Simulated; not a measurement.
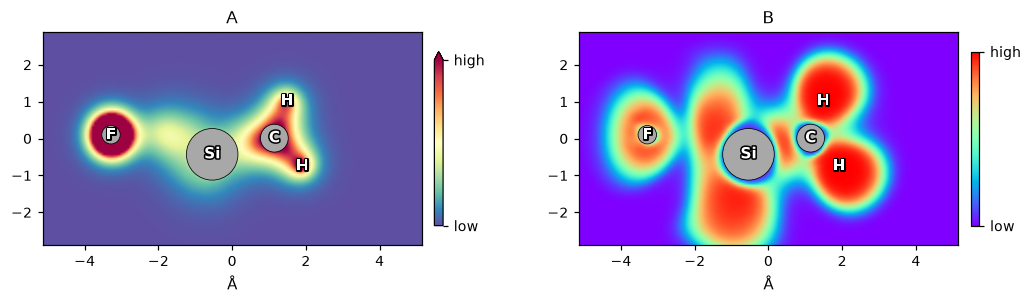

C$_{2}$H$_{2}$FSi (charge −1): 2 fields on the plane of atoms Si2, C1 and H6, with unlabelled colour scales. Grey discs cover the atomic cores.

Geometry: PBE0-D4/def2-TZVPD.

Theory: RKS PBE0-D4/def2-TZVPPD.

### The panels show electron density and electron localisation function in some order. Assign them.

Panel A: electron density. Panel B: electron localisation function. From the grid: C–Si (1.74 Å): ρ at the midpoint is about 1.1 e/Å³; the ELF peaks at about 0.90 between the atoms, as expected for a covalent bond. C–H (1.09 Å): the density is about 1.9 e/Å³ at the midpoint; the ELF climbs to about 1 towards the hydrogen, as it does in any bond to H; an ordinary covalent bond to hydrogen.

The PBE0-D4/def2-TZVPPD run behind this (6 atoms in its input) took 2.9 s (wall time) on 2 threads of Arm Neoverse V2. The host was shared with other jobs. The program was a development build.
